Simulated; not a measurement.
# Molecular dynamics of C2H7ClOSi (part 1 of 5)

- system: C2H7ClOSi
- method: RKS B3LYP-D4/def2-SVP

It belongs to a series of runs on one base structure; here: dynamics from the highest image of the converged band.

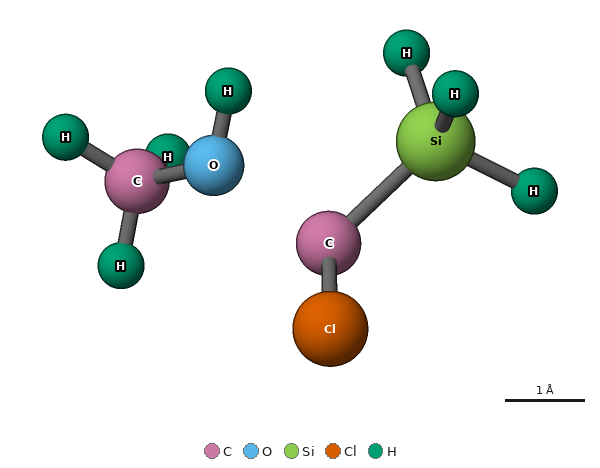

*The input geometry (ball-and-stick view, seen at a tilt).*

Bond lengths as drawn: C–Cl 1.78 Å, C–H 1.10 Å, C–O 1.44 Å, C–Si 1.89 Å, H–O 0.97 Å and H–Si 1.49 to 1.50 Å.

**Input file**
```yaml
crystal:
  periodic: [false, false, false]
  atoms:
    - { symbol: C, position_ang: [-1.869067, -0.429339, 0.525076] }
    - { symbol: O, position_ang: [-0.843641, 0.512793, 0.17184] }
    - { symbol: C, position_ang: [0.748102, -0.097875, 0.780788] }
    - { symbol: Si, position_ang: [1.803407, 0.026936, -0.785451] }
    - { symbol: Cl, position_ang: [1.179321, 1.201603, 1.923213] }
    - { symbol: H, position_ang: [-2.843236, -0.028081, 0.204491] }
    - { symbol: H, position_ang: [-1.672714, -1.41151, 0.071873] }
    - { symbol: H, position_ang: [-1.832248, -0.522415, 1.615674] }
    - { symbol: H, position_ang: [-0.857183, 0.680467, -0.785338] }
    - { symbol: H, position_ang: [2.076108, 1.395594, -1.346623] }
    - { symbol: H, position_ang: [1.085647, -0.746147, -1.85357] }
    - { symbol: H, position_ang: [3.102503, -0.637223, -0.487872] }
basis:
  gaussian: { orbitals: def2-SVP }
hamiltonian:
  xc: b3lyp
  dispersion: d4
md:
  timestep: 0.5
  n_steps: 200
  ensemble: nve
  temperature: 100.0
  initial_velocities: maxwell_boltzmann
  seed: 9501
```

Machine: 2 threads of Intel Xeon (Sapphire Rapids), 16 GiB of memory available, shared host.

Run as:
```bash
dft run input.yaml --threads 2 --pin off --max-ram 3072MiB --backend cpu --events-out ev --progress --plain --runs-dir out
```

**The program's output**
```
Engine: dft, x86_64-unknown-linux-gnu
Functional definition: B3LYP
  parameter a0 = 0.2
  parameter ax = 0.72
  parameter ac = 0.81
  exchange = (1 - a0 - ax)*slater_x + ax*b88_x + a0*exact_x
  correlation = (1 - ac)*vwn_rpa_c + ac*lyp_c
1207 factors; integrals over basis functions are off by at most 3.4e-4 eV
mean field evaluation 1: about -24618.8664 eV, gradient 4.0e1 eV
mean field evaluation 2: about -24616.2967 eV, gradient 5.2e1 eV
mean field evaluation 4: about -24622.6549 eV, gradient 2.7e0 eV
mean field evaluation 8: about -24622.6894 eV, gradient 3.1e-1 eV
mean field evaluation 16: about -24622.6896 eV, gradient 6.7e-5 eV
mean field -24622.68963696 eV, -904.8671542997 hartree, gradient 6.7e-5 eV, S^2 0.000000; 0 other end points of the search recorded, 0 dependent functions left out
the calculation of the forces begins
reference -24622.68991479 eV, -904.8671645099 hartree; 29, 29 occupied and 84, 84 virtual orbitals, 1207 factors
md step     0: t =     0.00 fs  T =   100.0 K  F+E_penalty+E_count = -24623.11726994 eV  E_kin = 0.129260 eV  conserved = -24622.98800994 eV  (28 SCF iters)
these checks for a lower state are left out or cut short: starts, cluster_reference, orbital_swaps, neighbouring_geometries, increment
1207 factors; integrals over basis functions are off by at most 3.2e-4 eV
mean field -24622.68588716 eV, -904.8670164973 hartree, gradient 2.0e-5 eV, S^2 0.000000; 0 other end points of the search recorded, 0 dependent functions left out
the calculation of the forces begins
reference -24622.68616508 eV, -904.8670267105 hartree; 29, 29 occupied and 84, 84 virtual orbitals, 1207 factors
md step     1: t =     0.50 fs  T =    97.0 K  F+E_penalty+E_count = -24623.11337693 eV  E_kin = 0.125416 eV  conserved = -24622.98796084 eV  (25 SCF iters)
[... from here on the SCF iterations and repeated set-up lines of each step are left out, up to the last step ...]
md step     2: t =     1.00 fs  T =    88.9 K  F+E_penalty+E_count = -24623.10267158 eV  E_kin = 0.114900 eV  conserved = -24622.98777174 eV  (26 SCF iters)
md step     3: t =     1.50 fs  T =    77.9 K  F+E_penalty+E_count = -24623.08819643 eV  E_kin = 0.100695 eV  conserved = -24622.98750145 eV  (25 SCF iters)
md step     4: t =     2.00 fs  T =    67.3 K  F+E_penalty+E_count = -24623.07419397 eV  E_kin = 0.086936 eV  conserved = -24622.98725801 eV  (26 SCF iters)
md step     5: t =     2.50 fs  T =    59.8 K  F+E_penalty+E_count = -24623.06444918 eV  E_kin = 0.077303 eV  conserved = -24622.98714614 eV  (25 SCF iters)
md step     6: t =     3.00 fs  T =    56.9 K  F+E_penalty+E_count = -24623.06070296 eV  E_kin = 0.073495 eV  conserved = -24622.98720787 eV  (25 SCF iters)
md step     7: t =     3.50 fs  T =    57.7 K  F+E_penalty+E_count = -24623.06201728 eV  E_kin = 0.074619 eV  conserved = -24622.98739779 eV  (25 SCF iters)
md step     8: t =     4.00 fs  T =    60.2 K  F+E_penalty+E_count = -24623.06545328 eV  E_kin = 0.077839 eV  conserved = -24622.98761409 eV  (25 SCF iters)
md step     9: t =     4.50 fs  T =    61.8 K  F+E_penalty+E_count = -24623.06761122 eV  E_kin = 0.079852 eV  conserved = -24622.98775894 eV  (25 SCF iters)
md step    10: t =     5.00 fs  T =    60.6 K  F+E_penalty+E_count = -24623.06614123 eV  E_kin = 0.078358 eV  conserved = -24622.98778349 eV  (25 SCF iters)
md step    11: t =     5.50 fs  T =    56.4 K  F+E_penalty+E_count = -24623.06053647 eV  E_kin = 0.072841 eV  conserved = -24622.98769548 eV  (25 SCF iters)
md step    12: t =     6.00 fs  T =    49.9 K  F+E_penalty+E_count = -24623.05205834 eV  E_kin = 0.064518 eV  conserved = -24622.98754042 eV  (25 SCF iters)
md step    13: t =     6.50 fs  T =    43.1 K  F+E_penalty+E_count = -24623.04306029 eV  E_kin = 0.055685 eV  conserved = -24622.98737485 eV  (25 SCF iters)
md step    14: t =     7.00 fs  T =    37.8 K  F+E_penalty+E_count = -24623.03610485 eV  E_kin = 0.048857 eV  conserved = -24622.98724787 eV  (25 SCF iters)
md step    15: t =     7.50 fs  T =    35.6 K  F+E_penalty+E_count = -24623.03317903 eV  E_kin = 0.045988 eV  conserved = -24622.98719118 eV  (25 SCF iters)
md step    16: t =     8.00 fs  T =    37.1 K  F+E_penalty+E_count = -24623.03517539 eV  E_kin = 0.047960 eV  conserved = -24622.98721588 eV  (25 SCF iters)
md step    17: t =     8.50 fs  T =    42.1 K  F+E_penalty+E_count = -24623.04169742 eV  E_kin = 0.054382 eV  conserved = -24622.98731560 eV  (25 SCF iters)
md step    18: t =     9.00 fs  T =    49.3 K  F+E_penalty+E_count = -24623.05117214 eV  E_kin = 0.063705 eV  conserved = -24622.98746670 eV  (25 SCF iters)
md step    19: t =     9.50 fs  T =    56.9 K  F+E_penalty+E_count = -24623.06123513 eV  E_kin = 0.073603 eV  conserved = -24622.98763168 eV  (26 SCF iters)
md step    20: t =    10.00 fs  T =    63.1 K  F+E_penalty+E_count = -24623.06932619 eV  E_kin = 0.081559 eV  conserved = -24622.98776688 eV  (26 SCF iters)
md step    21: t =    10.50 fs  T =    66.2 K  F+E_penalty+E_count = -24623.07339755 eV  E_kin = 0.085570 eV  conserved = -24622.98782711 eV  (25 SCF iters)
md step    22: t =    11.00 fs  T =    65.6 K  F+E_penalty+E_count = -24623.07260313 eV  E_kin = 0.084820 eV  conserved = -24622.98778338 eV  (29 SCF iters)
md step    23: t =    11.50 fs  T =    62.0 K  F+E_penalty+E_count = -24623.06772702 eV  E_kin = 0.080087 eV  conserved = -24622.98763952 eV  (26 SCF iters)
md step    24: t =    12.00 fs  T =    57.0 K  F+E_penalty+E_count = -24623.06108353 eV  E_kin = 0.073639 eV  conserved = -24622.98744457 eV  (25 SCF iters)
md step    25: t =    12.50 fs  T =    53.0 K  F+E_penalty+E_count = -24623.05572908 eV  E_kin = 0.068447 eV  conserved = -24622.98728172 eV  (25 SCF iters)
md step    26: t =    13.00 fs  T =    51.8 K  F+E_penalty+E_count = -24623.05418046 eV  E_kin = 0.066950 eV  conserved = -24622.98723013 eV  (25 SCF iters)
md step    27: t =    13.50 fs  T =    54.1 K  F+E_penalty+E_count = -24623.05723329 eV  E_kin = 0.069918 eV  conserved = -24622.98731519 eV  (25 SCF iters)
md step    28: t =    14.00 fs  T =    58.9 K  F+E_penalty+E_count = -24623.06357465 eV  E_kin = 0.076081 eV  conserved = -24622.98749331 eV  (25 SCF iters)
md step    29: t =    14.50 fs  T =    64.0 K  F+E_penalty+E_count = -24623.07043276 eV  E_kin = 0.082753 eV  conserved = -24622.98767951 eV  (25 SCF iters)
md step    30: t =    15.00 fs  T =    67.4 K  F+E_penalty+E_count = -24623.07486695 eV  E_kin = 0.087071 eV  conserved = -24622.98779627 eV  (25 SCF iters)
md step    31: t =    15.50 fs  T =    67.4 K  F+E_penalty+E_count = -24623.07497321 eV  E_kin = 0.087167 eV  conserved = -24622.98780668 eV  (25 SCF iters)
md step    32: t =    16.00 fs  T =    64.0 K  F+E_penalty+E_count = -24623.07048173 eV  E_kin = 0.082761 eV  conserved = -24622.98772052 eV  (26 SCF iters)
md step    33: t =    16.50 fs  T =    58.1 K  F+E_penalty+E_count = -24623.06265105 eV  E_kin = 0.075076 eV  conserved = -24622.98757481 eV  (25 SCF iters)
md step    34: t =    17.00 fs  T =    51.3 K  F+E_penalty+E_count = -24623.05370435 eV  E_kin = 0.066288 eV  conserved = -24622.98741614 eV  (25 SCF iters)
md step    35: t =    17.50 fs  T =    45.5 K  F+E_penalty+E_count = -24623.04610838 eV  E_kin = 0.058824 eV  conserved = -24622.98728477 eV  (25 SCF iters)
md step    36: t =    18.00 fs  T =    42.3 K  F+E_penalty+E_count = -24623.04192772 eV  E_kin = 0.054718 eV  conserved = -24622.98720940 eV  (25 SCF iters)
md step    37: t =    18.50 fs  T =    42.7 K  F+E_penalty+E_count = -24623.04235591 eV  E_kin = 0.055150 eV  conserved = -24622.98720546 eV  (25 SCF iters)
md step    38: t =    19.00 fs  T =    46.6 K  F+E_penalty+E_count = -24623.04745419 eV  E_kin = 0.060178 eV  conserved = -24622.98727642 eV  (25 SCF iters)
md step    39: t =    19.50 fs  T =    53.1 K  F+E_penalty+E_count = -24623.05609966 eV  E_kin = 0.068688 eV  conserved = -24622.98741180 eV  (25 SCF iters)
md step    40: t =    20.00 fs  T =    60.8 K  F+E_penalty+E_count = -24623.06616700 eV  E_kin = 0.078583 eV  conserved = -24622.98758441 eV  (25 SCF iters)
md step    41: t =    20.50 fs  T =    67.5 K  F+E_penalty+E_count = -24623.07497737 eV  E_kin = 0.087228 eV  conserved = -24622.98774980 eV  (26 SCF iters)
md step    42: t =    21.00 fs  T =    71.3 K  F+E_penalty+E_count = -24623.08000882 eV  E_kin = 0.092155 eV  conserved = -24622.98785361 eV  (25 SCF iters)
md step    43: t =    21.50 fs  T =    71.1 K  F+E_penalty+E_count = -24623.07973905 eV  E_kin = 0.091889 eV  conserved = -24622.98785031 eV  (25 SCF iters)
md step    44: t =    22.00 fs  T =    67.0 K  F+E_penalty+E_count = -24623.07432369 eV  E_kin = 0.086594 eV  conserved = -24622.98772950 eV  (26 SCF iters)
md step    45: t =    22.50 fs  T =    60.5 K  F+E_penalty+E_count = -24623.06571721 eV  E_kin = 0.078184 eV  conserved = -24622.98753369 eV  (25 SCF iters)
md step    46: t =    23.00 fs  T =    53.9 K  F+E_penalty+E_count = -24623.05698775 eV  E_kin = 0.069639 eV  conserved = -24622.98734911 eV  (29 SCF iters)
md step    47: t =    23.50 fs  T =    49.3 K  F+E_penalty+E_count = -24623.05099495 eV  E_kin = 0.063732 eV  conserved = -24622.98726282 eV  (25 SCF iters)
md step    48: t =    24.00 fs  T =    47.8 K  F+E_penalty+E_count = -24623.04907487 eV  E_kin = 0.061764 eV  conserved = -24622.98731137 eV  (25 SCF iters)
md step    49: t =    24.50 fs  T =    48.8 K  F+E_penalty+E_count = -24623.05048511 eV  E_kin = 0.063025 eV  conserved = -24622.98746026 eV  (25 SCF iters)
md step    50: t =    25.00 fs  T =    50.5 K  F+E_penalty+E_count = -24623.05291730 eV  E_kin = 0.065288 eV  conserved = -24622.98762882 eV  (25 SCF iters)
md step    51: t =    25.50 fs  T =    51.0 K  F+E_penalty+E_count = -24623.05371636 eV  E_kin = 0.065978 eV  conserved = -24622.98773859 eV  (25 SCF iters)
md step    52: t =    26.00 fs  T =    49.0 K  F+E_penalty+E_count = -24623.05109437 eV  E_kin = 0.063346 eV  conserved = -24622.98774879 eV  (25 SCF iters)
md step    53: t =    26.50 fs  T =    44.2 K  F+E_penalty+E_count = -24623.04479323 eV  E_kin = 0.057130 eV  conserved = -24622.98766313 eV  (25 SCF iters)
md step    54: t =    27.00 fs  T =    37.6 K  F+E_penalty+E_count = -24623.03606514 eV  E_kin = 0.048549 eV  conserved = -24622.98751632 eV  (25 SCF iters)
md step    55: t =    27.50 fs  T =    30.8 K  F+E_penalty+E_count = -24623.02715390 eV  E_kin = 0.039798 eV  conserved = -24622.98735572 eV  (25 SCF iters)
md step    56: t =    28.00 fs  T =    25.8 K  F+E_penalty+E_count = -24623.02055427 eV  E_kin = 0.033327 eV  conserved = -24622.98722681 eV  (25 SCF iters)
md step    57: t =    28.50 fs  T =    24.1 K  F+E_penalty+E_count = -24623.01828315 eV  E_kin = 0.031119 eV  conserved = -24622.98716416 eV  (25 SCF iters)
md step    58: t =    29.00 fs  T =    26.4 K  F+E_penalty+E_count = -24623.02132254 eV  E_kin = 0.034137 eV  conserved = -24622.98718520 eV  (25 SCF iters)
md step    59: t =    29.50 fs  T =    32.5 K  F+E_penalty+E_count = -24623.02933830 eV  E_kin = 0.042052 eV  conserved = -24622.98728661 eV  (25 SCF iters)
md step    60: t =    30.00 fs  T =    41.2 K  F+E_penalty+E_count = -24623.04073144 eV  E_kin = 0.053287 eV  conserved = -24622.98744423 eV  (25 SCF iters)
md step    61: t =    30.50 fs  T =    50.6 K  F+E_penalty+E_count = -24623.05302449 eV  E_kin = 0.065406 eV  conserved = -24622.98761818 eV  (25 SCF iters)
md step    62: t =    31.00 fs  T =    58.6 K  F+E_penalty+E_count = -24623.06351547 eV  E_kin = 0.075758 eV  conserved = -24622.98775757 eV  (25 SCF iters)
md step    63: t =    31.50 fs  T =    63.6 K  F+E_penalty+E_count = -24623.07007782 eV  E_kin = 0.082262 eV  conserved = -24622.98781574 eV  (25 SCF iters)
md step    64: t =    32.00 fs  T =    65.1 K  F+E_penalty+E_count = -24623.07188642 eV  E_kin = 0.084121 eV  conserved = -24622.98776547 eV  (25 SCF iters)
md step    65: t =    32.50 fs  T =    63.6 K  F+E_penalty+E_count = -24623.06980194 eV  E_kin = 0.082182 eV  conserved = -24622.98761985 eV  (25 SCF iters)
md step    66: t =    33.00 fs  T =    60.9 K  F+E_penalty+E_count = -24623.06613884 eV  E_kin = 0.078702 eV  conserved = -24622.98743674 eV  (25 SCF iters)
md step    67: t =    33.50 fs  T =    59.1 K  F+E_penalty+E_count = -24623.06375301 eV  E_kin = 0.076452 eV  conserved = -24622.98730051 eV  (25 SCF iters)
md step    68: t =    34.00 fs  T =    59.9 K  F+E_penalty+E_count = -24623.06474936 eV  E_kin = 0.077470 eV  conserved = -24622.98727970 eV  (24 SCF iters)
md step    69: t =    34.50 fs  T =    63.5 K  F+E_penalty+E_count = -24623.06944727 eV  E_kin = 0.082061 eV  conserved = -24622.98738631 eV  (24 SCF iters)
md step    70: t =    35.00 fs  T =    68.6 K  F+E_penalty+E_count = -24623.07620190 eV  E_kin = 0.088634 eV  conserved = -24622.98756803 eV  (28 SCF iters)
md step    71: t =    35.50 fs  T =    73.1 K  F+E_penalty+E_count = -24623.08219235 eV  E_kin = 0.094452 eV  conserved = -24622.98774021 eV  (25 SCF iters)
md step    72: t =    36.00 fs  T =    74.9 K  F+E_penalty+E_count = -24623.08470861 eV  E_kin = 0.096876 eV  conserved = -24622.98783215 eV  (24 SCF iters)
md step    73: t =    36.50 fs  T =    73.1 K  F+E_penalty+E_count = -24623.08224996 eV  E_kin = 0.094434 eV  conserved = -24622.98781599 eV  (24 SCF iters)
md step    74: t =    37.00 fs  T =    67.5 K  F+E_penalty+E_count = -24623.07498448 eV  E_kin = 0.087276 eV  conserved = -24622.98770817 eV  (25 SCF iters)
md step    75: t =    37.50 fs  T =    59.5 K  F+E_penalty+E_count = -24623.06452643 eV  E_kin = 0.076974 eV  conserved = -24622.98755230 eV  (24 SCF iters)
md step    76: t =    38.00 fs  T =    51.0 K  F+E_penalty+E_count = -24623.05327540 eV  E_kin = 0.065878 eV  conserved = -24622.98739789 eV  (24 SCF iters)
md step    77: t =    38.50 fs  T =    43.6 K  F+E_penalty+E_count = -24623.04363935 eV  E_kin = 0.056354 eV  conserved = -24622.98728508 eV  (25 SCF iters)
md step    78: t =    39.00 fs  T =    38.8 K  F+E_penalty+E_count = -24623.03739412 eV  E_kin = 0.050158 eV  conserved = -24622.98723636 eV  (25 SCF iters)
md step    79: t =    39.50 fs  T =    37.2 K  F+E_penalty+E_count = -24623.03531596 eV  E_kin = 0.048060 eV  conserved = -24622.98725587 eV  (25 SCF iters)
md step    80: t =    40.00 fs  T =    38.5 K  F+E_penalty+E_count = -24623.03710858 eV  E_kin = 0.049777 eV  conserved = -24622.98733169 eV  (25 SCF iters)
md step    81: t =    40.50 fs  T =    41.9 K  F+E_penalty+E_count = -24623.04158195 eV  E_kin = 0.054139 eV  conserved = -24622.98744293 eV  (25 SCF iters)
md step    82: t =    41.00 fs  T =    46.0 K  F+E_penalty+E_count = -24623.04700480 eV  E_kin = 0.059446 eV  conserved = -24622.98755863 eV  (25 SCF iters)
md step    83: t =    41.50 fs  T =    49.5 K  F+E_penalty+E_count = -24623.05159007 eV  E_kin = 0.063944 eV  conserved = -24622.98764564 eV  (26 SCF iters)
md step    84: t =    42.00 fs  T =    51.3 K  F+E_penalty+E_count = -24623.05403458 eV  E_kin = 0.066362 eV  conserved = -24622.98767260 eV  (25 SCF iters)
md step    85: t =    42.50 fs  T =    51.4 K  F+E_penalty+E_count = -24623.05400520 eV  E_kin = 0.066383 eV  conserved = -24622.98762222 eV  (25 SCF iters)
md step    86: t =    43.00 fs  T =    50.2 K  F+E_penalty+E_count = -24623.05237064 eV  E_kin = 0.064863 eV  conserved = -24622.98750809 eV  (25 SCF iters)
md step    87: t =    43.50 fs  T =    49.2 K  F+E_penalty+E_count = -24623.05095601 eV  E_kin = 0.063577 eV  conserved = -24622.98737944 eV  (24 SCF iters)
md step    88: t =    44.00 fs  T =    49.9 K  F+E_penalty+E_count = -24623.05176742 eV  E_kin = 0.064464 eV  conserved = -24622.98730376 eV  (24 SCF iters)
md step    89: t =    44.50 fs  T =    53.1 K  F+E_penalty+E_count = -24623.05596499 eV  E_kin = 0.068636 eV  conserved = -24622.98732944 eV  (24 SCF iters)
md step    90: t =    45.00 fs  T =    58.6 K  F+E_penalty+E_count = -24623.06314035 eV  E_kin = 0.075688 eV  conserved = -24622.98745280 eV  (25 SCF iters)
md step    91: t =    45.50 fs  T =    64.8 K  F+E_penalty+E_count = -24623.07137510 eV  E_kin = 0.083756 eV  conserved = -24622.98761914 eV  (25 SCF iters)
md step    92: t =    46.00 fs  T =    69.9 K  F+E_penalty+E_count = -24623.07807819 eV  E_kin = 0.090325 eV  conserved = -24622.98775352 eV  (25 SCF iters)
md step    93: t =    46.50 fs  T =    72.2 K  F+E_penalty+E_count = -24623.08112109 eV  E_kin = 0.093318 eV  conserved = -24622.98780349 eV  (28 SCF iters)
md step    94: t =    47.00 fs  T =    71.1 K  F+E_penalty+E_count = -24623.07965603 eV  E_kin = 0.091897 eV  conserved = -24622.98775951 eV  (24 SCF iters)
md step    95: t =    47.50 fs  T =    67.0 K  F+E_penalty+E_count = -24623.07429648 eV  E_kin = 0.086649 eV  conserved = -24622.98764726 eV  (24 SCF iters)
md step    96: t =    48.00 fs  T =    61.3 K  F+E_penalty+E_count = -24623.06673608 eV  E_kin = 0.079226 eV  conserved = -24622.98751026 eV  (24 SCF iters)
md step    97: t =    48.50 fs  T =    55.5 K  F+E_penalty+E_count = -24623.05908842 eV  E_kin = 0.071699 eV  conserved = -24622.98738930 eV  (26 SCF iters)
md step    98: t =    49.00 fs  T =    51.0 K  F+E_penalty+E_count = -24623.05324518 eV  E_kin = 0.065933 eV  conserved = -24622.98731221 eV  (25 SCF iters)
md step    99: t =    49.50 fs  T =    48.8 K  F+E_penalty+E_count = -24623.05042478 eV  E_kin = 0.063134 eV  conserved = -24622.98729120 eV  (25 SCF iters)
md step   100: t =    50.00 fs  T =    49.2 K  F+E_penalty+E_count = -24623.05096530 eV  E_kin = 0.063640 eV  conserved = -24622.98732483 eV  (26 SCF iters)
md step   101: t =    50.50 fs  T =    51.8 K  F+E_penalty+E_count = -24623.05433966 eV  E_kin = 0.066938 eV  conserved = -24622.98740129 eV  (25 SCF iters)
md step   102: t =    51.00 fs  T =    55.6 K  F+E_penalty+E_count = -24623.05934567 eV  E_kin = 0.071845 eV  conserved = -24622.98750088 eV  (25 SCF iters)
md step   103: t =    51.50 fs  T =    59.4 K  F+E_penalty+E_count = -24623.06443008 eV  E_kin = 0.076833 eV  conserved = -24622.98759700 eV  (25 SCF iters)
md step   104: t =    52.00 fs  T =    62.2 K  F+E_penalty+E_count = -24623.06811571 eV  E_kin = 0.080456 eV  conserved = -24622.98765994 eV  (25 SCF iters)
md step   105: t =    52.50 fs  T =    63.3 K  F+E_penalty+E_count = -24623.06947148 eV  E_kin = 0.081808 eV  conserved = -24622.98766380 eV  (26 SCF iters)
md step   106: t =    53.00 fs  T =    62.6 K  F+E_penalty+E_count = -24623.06850247 eV  E_kin = 0.080903 eV  conserved = -24622.98759945 eV  (25 SCF iters)
md step   107: t =    53.50 fs  T =    60.9 K  F+E_penalty+E_count = -24623.06626489 eV  E_kin = 0.078778 eV  conserved = -24622.98748676 eV  (25 SCF iters)
md step   108: t =    54.00 fs  T =    59.7 K  F+E_penalty+E_count = -24623.06453357 eV  E_kin = 0.077159 eV  conserved = -24622.98737480 eV  (24 SCF iters)
md step   109: t =    54.50 fs  T =    60.1 K  F+E_penalty+E_count = -24623.06503992 eV  E_kin = 0.077718 eV  conserved = -24622.98732147 eV  (24 SCF iters)
md step   110: t =    55.00 fs  T =    62.8 K  F+E_penalty+E_count = -24623.06859606 eV  E_kin = 0.081235 eV  conserved = -24622.98736093 eV  (24 SCF iters)
md step   111: t =    55.50 fs  T =    67.4 K  F+E_penalty+E_count = -24623.07459220 eV  E_kin = 0.087113 eV  conserved = -24622.98747915 eV  (24 SCF iters)
md step   112: t =    56.00 fs  T =    72.4 K  F+E_penalty+E_count = -24623.08119987 eV  E_kin = 0.093576 eV  conserved = -24622.98762390 eV  (24 SCF iters)
```

Cost: the B3LYP-D4/def2-SVP dynamics run behind this (12 atoms in its input) took 7.8 min of wall time on 2 threads of Intel Xeon Platinum 8488C (Sapphire Rapids). The machine was shared, so the time is rough. The program was a development build.
